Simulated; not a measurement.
# Single-point calculation, with input and output: CF$_{3}$

System: CF$_{3}$, multiplicity 2.
Method: MP2/def2-SVP, UHF.

The geometry was optimised with wB97X-V/def2-SVP.

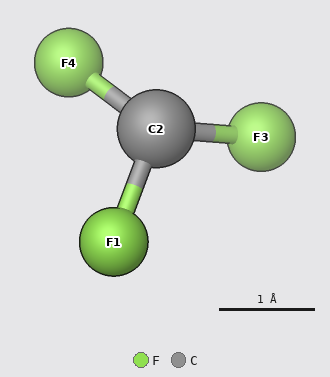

*The input geometry (ball-and-stick view, seen at an oblique angle; atoms are numbered from 1 in the order of the input).*

Results in brief

| quantity | value |
| --- | --- |
| outcome | converged |
| total energy | −336.516424 hartree |
| SCF energy | −335.860913 hartree |
| MP2 energy | −336.516424 hartree |
| correlation energy | −0.655511 hartree |
| basis functions | 56 |
| ⟨S²⟩ | 0.754 |
| SCF solution under orbital rotations | stable |
| hardware | 1 thread of Arm Neoverse V2, 112 GiB of memory available, shared host |
| peak memory | 0.094 GiB |

Input file
```yaml
crystal:
  periodic: [false, false, false]
  atoms:
    - {symbol: F, position_ang: [-0.856575, 0.039697, 0.994115]}
    - {symbol: C, position_ang: [0.005436, -0.044498, 0.003142]}
    - {symbol: F, position_ang: [1.171128, -0.492179, 0.418999]}
    - {symbol: F, position_ang: [-0.466589, -0.779720, -0.981156]}
basis:
  gaussian:
    orbitals: def2-SVP
correlation:
  method: mp2
  frozen_orbitals: {C: 1, F: 1}
magnetization:
  spin_polarized: true
  initial_magnetization: 1
```

Run as:
```bash
dft run run.yaml --threads 1 --pin off --max-ram 3480MiB --events-out events.jsonl --progress --plain --runs-dir runs
```

Output
```
Functional definition: HF
  name "HF"
  exchange = exact_x
  correlation = 0
540 factors; integrals over basis functions are off by at most 9.5e-4 eV
mean field evaluation 1: about -9136.1835 eV, gradient 2.7e1 eV
mean field evaluation 2: about -9136.2692 eV, gradient 2.7e1 eV
mean field evaluation 4: about -9139.1487 eV, gradient 2.8e0 eV
mean field evaluation 8: about -9139.2406 eV, gradient 1.7e-1 eV
mean field evaluation 16: about -9139.2410 eV, gradient 2.1e-6 eV
mean field -9139.24102317 eV, -335.8609128014 hartree, gradient 2.1e-6 eV, S^2 0.753981; 0 other end points of the search recorded, 0 dependent functions left out
4 core orbitals not correlated: weight in the atoms' cores, before any rotation towards them, 1.000 or more for the frozen orbitals, at most 0.000 for the correlated occupied ones
reference -9139.24102317 eV, -335.8609128014 hartree; 13, 12 occupied and 39, 40 virtual orbitals, 540 factors
second order -17.83735783 eV of doubles, -0.00000000 eV of singles
Total energy: -9157.07838100 eV, -336.5164236111 hartree
```

Cost: the run behind this (4 atoms in its input) took 0.41 s of wall time on one thread of Arm Neoverse V2. The machine was shared, so the time is rough. The program was a development build.
